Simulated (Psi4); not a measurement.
# CH$_{6}$ClNSi (charge +1): single-point calculation (part 1 of 2)

The run: single-point calculation of CH$_{6}$ClNSi, charge +1, multiplicity 2. Method and program: B3LYP/6-31G*, UKS (Psi4 1.11).

The geometry is that of the parent species in another charge or spin state. The geometry comes from this level: PBE0-D4/def2-TZVP.

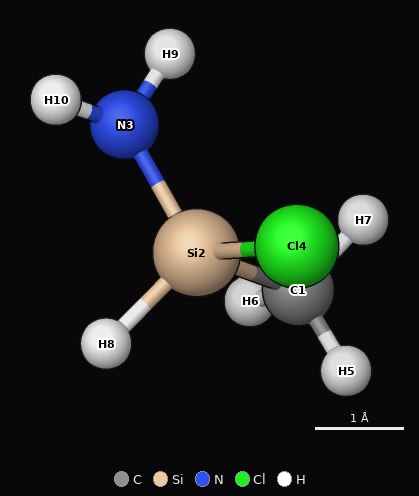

*The structure as given in the input (ball-and-stick view, seen at a tilt; atoms are numbered from 1 in the order of the input).*

## The input (job.json)
```
{
 "schema_name": "qcschema_input",
 "schema_version": 1,
 "molecule": {
  "schema_name": "qcschema_molecule",
  "schema_version": 2,
  "symbols": ["C", "Si", "N", "Cl", "H", "H", "H", "H", "H", "H"],
  "geometry": [-1.74667386, 1.814704, -0.81182634, -0.10506877, -1.20488938, -0.1387059, 2.26918313, -0.71658415, 1.98572421, 1.12419807, -2.63144363, -3.59199142, -3.25032893, 1.5297333, -2.19510587, -2.56908267, 2.58835787, 0.91651717, -0.42877886, 3.20176297, -1.59001556, -1.76972852, -3.19269229, 0.91198183, 3.49126902, 0.72300922, 1.73401269, 3.14204763, -2.20852292, 2.78507836],
  "molecular_charge": 1,
  "molecular_multiplicity": 2,
  "fix_symmetry": "c1"
 },
 "driver": "energy",
 "model": {
  "method": "b3lyp",
  "basis": "6-31G*"
 },
 "keywords": {
  "reference": "uks",
  "puream": true,
  "e_convergence": 1e-09,
  "d_convergence": 1e-08,
  "scf_type": "pk",
  "dft_radial_points": 99,
  "dft_spherical_points": 590,
  "maxiter": 100,
  "scf_properties": ["WIBERG_LOWDIN_INDICES", "QUADRUPOLE", "LOWDIN_CHARGES"]
 }
}
```

Run as:
```bash
psi4 --qcschema job.json -n 1 --memory 2200MB
```

## What the program printed
```
Psi4 1.11 release

   => Loading Basis Set <=

    Name: 6-31G*
    Role: ORBITAL
    Keyword: BASIS

         ---------------------------------------------------------
                                   SCF
                              UKS Reference
                        1 Threads,   2098 MiB Core
         ---------------------------------------------------------

  ==> Geometry <==

    Molecular point group: c1
    Full point group: C1

    Geometry (in Bohr), charge = 1, multiplicity = 2:

       Center              X                  Y                   Z               Mass
    ------------   -----------------  -----------------  -----------------  -----------------
         C           -2.228720749242     2.986579767715     0.333924658029    12.000000000000
         SI          -0.587115659242    -0.033013612285     1.007045098029    27.976926534650
         N            1.787136240758     0.455291617715     3.131475208029    14.003074004430
         CL           0.642151180758    -1.459567862285    -2.446240421971    34.968852682000
         H           -3.732375819242     2.701609067715    -1.049354871971     1.007825032230
         H           -3.051129559242     3.760233637715     2.062268168029     1.007825032230
         H           -0.910825749242     4.373638737715    -0.444264561971     1.007825032230
         H           -2.251775409242    -2.020816522285     2.057732828029     1.007825032230
         H            3.009222130758     1.894884987715     2.879763688029     1.007825032230
         H            2.660000740758    -1.036647152285     3.930829358029     1.007825032230

  Running in c1 symmetry.

  Rotational constants: A =      0.19514  B =      0.10814  C =      0.07805 [cm^-1]
  Rotational constants: A =   5850.14020  B =   3241.95423  C =   2339.73592 [MHz]
  Nuclear repulsion =  222.145996778772059

  Charge       = 1
  Multiplicity = 2
  Electrons    = 49
  Nalpha       = 25
  Nbeta        = 24

  ==> Algorithm <==

  SCF Algorithm Type is PK.
  DIIS enabled.
  MOM disabled.
  Fractional occupation disabled.
  Guess Type is SAD.
  Energy threshold   = 1.00e-09
  Density threshold  = 1.00e-08
  Integral threshold = 1.00e-12

  ==> Primary Basis <==

  Basis Set: 6-31G*
    Blend: 6-31G*
    Number of shells: 40
    Number of basis functions: 76
    Number of Cartesian functions: 80
    Spherical Harmonics?: true
    Max angular momentum: 2

  ==> DFT Potential <==

   => LibXC <=

    Version 7.1.2

   => Composite Functional: B3LYP <=

    B3LYP Hyb-GGA Exchange-Correlation Functional

    Deriv               =              1
    GGA                 =           TRUE
    Meta                =          FALSE

    Exchange Hybrid     =           TRUE
    MP2 Hybrid          =          FALSE

   => Exchange Functionals <=

    0.0800   Slater exchange
    0.7200         Becke 88

   => Exact (HF) Exchange <=

    0.2000               HF

   => Correlation Functionals <=

    0.1900   Vosko, Wilk & Nusair (VWN5_RPA)
    0.8100   Lee, Yang & Parr

   => LibXC Density Thresholds  <==

    XC_HYB_GGA_XC_B3LYP:  1.00E-15

   => Molecular Quadrature <=

    Radial Scheme          =       TREUTLER
    Pruning Scheme         =           NONE
    Nuclear Scheme         =       TREUTLER

    Blocking Scheme        =         OCTREE
    BS radius alpha        =              1
    Pruning alpha          =              1
    Radial Points          =             99
    Spherical Points       =            590
    Total Points           =         550694
    Total Blocks           =           3905
    Max Points             =            256
    Max Functions          =             74
    Weights Tolerance      =       1.00E-15

  ==> Integral Setup <==

  Using in-core PK algorithm.
   Calculation information:
      Number of atoms:                  10
      Number of AO shells:              40
      Number of primitives:            108
      Number of atomic orbitals:        80
      Number of basis functions:        76

      Integral cutoff                 1.00e-12
      Number of threads:                 1

  Performing in-core PK
  Using 8564402 doubles for integral storage.
  We computed 307357 shell quartets total.
  Whereas there are 336610 unique shell quartets.

  ==> DiskJK: Disk-Based J/K Matrices <==

    J tasked:                  Yes
    K tasked:                  Yes
    wK tasked:                  No
    Memory [MiB]:              578
    Schwarz Cutoff:          1E-12

  Cached 100.0% of DFT collocation blocks in 0.971 [GiB].

  Minimum eigenvalue in the overlap matrix is 1.1174451136E-02.
  Reciprocal condition number of the overlap matrix is 2.3189719245E-03.
    Using symmetric orthogonalization.

  ==> Pre-Iterations <==

  SCF Guess: Superposition of Atomic Densities via on-the-fly atomic UHF (no occupation information).

   -------------------------
    Irrep   Nso     Nmo
   -------------------------
     A         76      76
   -------------------------
    Total      76      76
   -------------------------

  ==> Iterations <==

                        Total Energy        Delta E     RMS |[F,P]|

   @UKS iter SAD:  -845.77912228348123   -8.45779e+02   0.00000e+00
   @UKS iter   1:  -845.42866690871381    3.50455e-01   1.21650e-02 DIIS/ADIIS
   @UKS iter   2:  -844.34725148653820    1.08142e+00   2.06286e-02 DIIS/ADIIS
   @UKS iter   3:  -845.79236442474451   -1.44511e+00   4.30443e-03 DIIS/ADIIS
   @UKS iter   4:  -845.74227986637197    5.00846e-02   6.10913e-03 DIIS/ADIIS
   @UKS iter   5:  -845.83851518575989   -9.62353e-02   3.14870e-03 DIIS/ADIIS
   @UKS iter   6:  -845.87019404132980   -3.16789e-02   1.42282e-03 DIIS/ADIIS
   @UKS iter   7:  -845.87822739689364   -8.03336e-03   2.16093e-04 DIIS/ADIIS
   @UKS iter   8:  -845.87842021435665   -1.92817e-04   1.18380e-04 DIIS/ADIIS
   @UKS iter   9:  -845.87850477413951   -8.45598e-05   3.52751e-05 DIIS
[... 32 lines of further cycles ...]
   @UKS iter  42:  -845.87876052818797   -3.90313e-04   1.23619e-04 DIIS/ADIIS
   @UKS iter  43:  -845.87871440797687    4.61202e-05   1.59981e-04 DIIS/ADIIS
   @UKS iter  44:  -845.87882520155961   -1.10794e-04   1.17489e-05 DIIS
   @UKS iter  45:  -845.87882557881346   -3.77254e-07   7.82517e-06 DIIS
   @UKS iter  46:  -845.87882581552083   -2.36707e-07   5.05288e-06 DIIS
   @UKS iter  47:  -845.87882595316762   -1.37647e-07   1.41502e-06 DIIS
   @UKS iter  48:  -845.87882595876192   -5.59430e-09   4.95373e-07 DIIS
   @UKS iter  49:  -845.87882596174268   -2.98076e-09   2.66401e-08 DIIS
   @UKS iter  50:  -845.87882596176303   -2.03499e-11   1.42879e-08 DIIS
   @UKS iter  51:  -845.87882596176576   -2.72848e-12   7.23998e-10 DIIS
  Energy and wave function converged.

  ==> Post-Iterations <==

   Electrons on quadrature grid:
      Nalpha   =   24.9999997104 ; deviation = -2.896e-07
      Nbeta    =   23.9999997979 ; deviation = -2.021e-07
      Ntotal   =   48.9999995083 ; deviation = -4.917e-07

   @Spin Contamination Metric:   7.981766511E-03
   @S^2 Expected:                7.500000000E-01
   @S^2 Observed:                7.579817665E-01
   @S   Expected:                5.000000000E-01
   @S   Observed:                5.000000000E-01

    Orbital Energies [Eh]
    ---------------------

    Alpha Occupied:

       1A   -101.746958     2A    -66.374499     3A    -14.653948
       4A    -10.345934     5A     -9.679823     6A     -7.443021
       7A     -7.435713     8A     -7.431831     9A     -5.532668
      10A     -3.893069    11A     -3.890963    12A     -3.887355
      13A     -1.179733    14A     -1.049131    15A     -0.889022
      16A     -0.798253    17A     -0.784197    18A     -0.666803
      19A     -0.638367    20A     -0.597614    21A     -0.585838
      22A     -0.567438    23A     -0.558707    24A     -0.541684
      25A     -0.508134

    Alpha Virtual:

      26A     -0.180558    27A     -0.156499    28A     -0.117940
      29A     -0.104158    30A     -0.082401    31A     -0.064607
      32A     -0.031520    33A     -0.023338    34A     -0.009957
      35A      0.054401    36A      0.064713    37A      0.126149
      38A      0.150760    39A      0.215374    40A      0.225230
      41A      0.257394    42A      0.330345    43A      0.341628
      44A      0.366362    45A      0.402604    46A      0.468502
      47A      0.488267    48A      0.529118    49A      0.540963
      50A      0.563391    51A      0.596023    52A      0.628127
      53A      0.640614    54A      0.645695    55A      0.669695
      56A      0.689188    57A      0.697017    58A      0.718553
      59A      0.744583    60A      0.771726    61A      0.786182
      62A      0.820882    63A      0.946440    64A      0.971248
      65A      1.047406    66A      1.096282    67A      1.379244
      68A      1.479631    69A      1.562347    70A      1.580525
      71A      1.816358    72A      1.982929    73A      2.068081
      74A      2.083090    75A      2.110740    76A      2.127605

    Beta Occupied:

       1A   -101.744412     2A    -66.374708     3A    -14.639489
       4A    -10.345858     5A     -9.677445     6A     -7.437229
       7A     -7.432080     8A     -7.430368     9A     -5.532935
      10A     -3.893393    11A     -3.891450    12A     -3.887487
      13A     -1.143280    14A     -1.032946    15A     -0.887785
      16A     -0.787877    17A     -0.775101    18A     -0.654932
      19A     -0.607372    20A     -0.581474    21A     -0.566494
      22A     -0.554155    23A     -0.528442    24A     -0.503613

    Beta Virtual:

      25A     -0.457356    26A     -0.170877    27A     -0.147497
      28A     -0.117906    29A     -0.101223    30A     -0.078841
      31A     -0.061351    32A     -0.030625    33A     -0.021896
      34A     -0.008441    35A      0.055018    36A      0.065743
      37A      0.130104    38A      0.151431    39A      0.222332
      40A      0.227431    41A      0.266798    42A      0.332512
      43A      0.349484    44A      0.378399    45A      0.408425
      46A      0.471647    47A      0.497645    48A      0.530731
      49A      0.553311    50A      0.587077    51A      0.601471
      52A      0.635182    53A      0.656306    54A      0.659002
      55A      0.683903    56A      0.695855    57A      0.702580
      58A      0.726947    59A      0.749614    60A      0.779397
      61A      0.792226    62A      0.823313    63A      0.950920
      64A      0.987175    65A      1.051309    66A      1.105376
      67A      1.418175    68A      1.506284    69A      1.567519
      70A      1.589419    71A      1.862709    72A      1.988605
      73A      2.071340    74A      2.084007    75A      2.122052
      76A      2.137866

    Final Occupation by Irrep:
              A
    DOCC [    24 ]
    SOCC [     1 ]
    NA   [    25 ]
    NB   [    24 ]

  @UKS Final Energy:  -845.87882596176576

   => Energetics <=

    Nuclear Repulsion Energy =            222.1459967787720586
    One-Electron Energy =               -1596.9147653836271274
    Two-Electron Energy =                 580.1439775665706975
    DFT Exchange-Correlation Energy =     -51.2540349234813846
    Empirical Dispersion Energy =           0.0000000000000000
    VV10 Nonlocal Energy =                  0.0000000000000000
    Total Energy =                       -845.8788259617657559
```

The Psi4 run behind this (10 atoms in its input) took 2 min (wall time) on one thread of Intel Xeon Platinum 8259CL (Skylake/Cascade Lake). The host was shared with other jobs, which can slow a run.
